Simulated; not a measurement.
CHBClSi (SMILES [Si-]#CBCl) (charge −1)

```xyz
5

C    -1.2259   -0.1346   -0.2142
B    -0.4927   -1.3439   -0.5835
Cl    0.2990   -2.4705    0.6843
Si   -2.0823    1.2662    0.1117
H    -0.2891   -1.7882   -1.6953
```

Geometry: r2SCAN-D4/def2-SVPD.

Level of theory: isolated molecule in a Gaussian basis; Kohn-Sham density functional theory, functional PBE0.

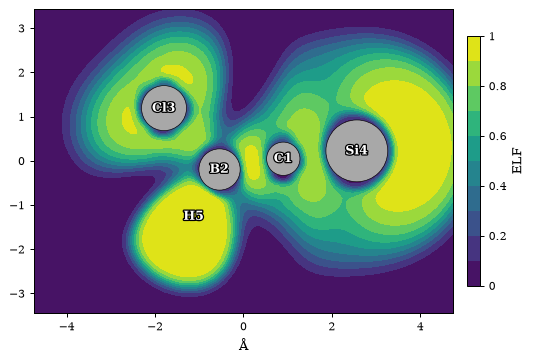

Figure 1. Electron localisation function on the molecular plane. Grey discs cover the atomic cores.

Question: What does the map show?

Answer:
- The section cuts through C, B, Cl, Si and H sites.
- C–B (1.46 Å): the ELF peaks at about 0.95 between the atoms: localised, covalent bonding.
- C–Si (1.67 Å): the ELF peaks at about 0.90 between the atoms; a covalent bond.
- B–Cl (1.87 Å): the ELF peaks at about 0.90 between the atoms (a shared but strongly polarised pair).
- B–H (1.21 Å): the ELF climbs to about 1 towards the hydrogen, as it does in any bond to H (an ordinary covalent bond to hydrogen).
- The ELF also peaks beside Si4 and Cl3, away from the bonds: lone-pair regions.

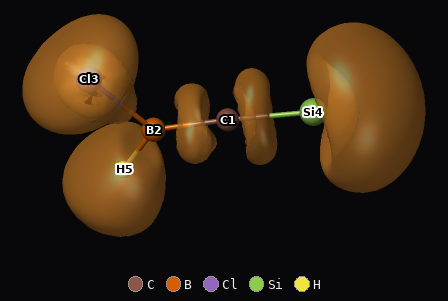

Figure 2. Isosurface of the ELF at 0.8 (orange), seen at an oblique angle. Core shells and regions of very low density are left out.

Question: What do the ELF domains correspond to?

Answer: The ELF exceeds this value in one region between bonded B–C atoms (shared pairs), one region between bonded C–Si atoms (shared pairs), one region around a hydrogen nucleus, one region on Cl in which the atom's valence shell and bonds are merged and one lobe on Si, pointing away from the bonds (lone pairs).

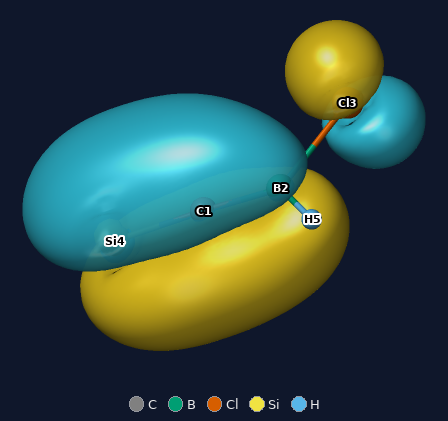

Figure 3. The HOMO−1 at ±0.06 Å⁻³ᐟ² (yellow and cyan are the two phases), seen at an oblique angle.

Question: What is the character of this orbital?

Answer: Its weight (Hirshfeld) is mainly on C1 (about 45 %), Si4 (about 30 %), B2 (about 15 %) and Cl3 (about 5 %); it changes sign across the molecular plane (π type); π-bonding across C1–B2 and C1–Si4. Its energy is −1.93 eV.

Timing: the run behind this (5 atoms in its input) needed 14 s of wall time on one thread of Intel Xeon at 2.5 GHz (Skylake/Cascade Lake). The command was `dft run input.yaml --threads 1 --pin off --max-ram 2610MiB --events-out events.jsonl --progress --plain --runs-dir runs`. The host was shared, and the program was a development build.
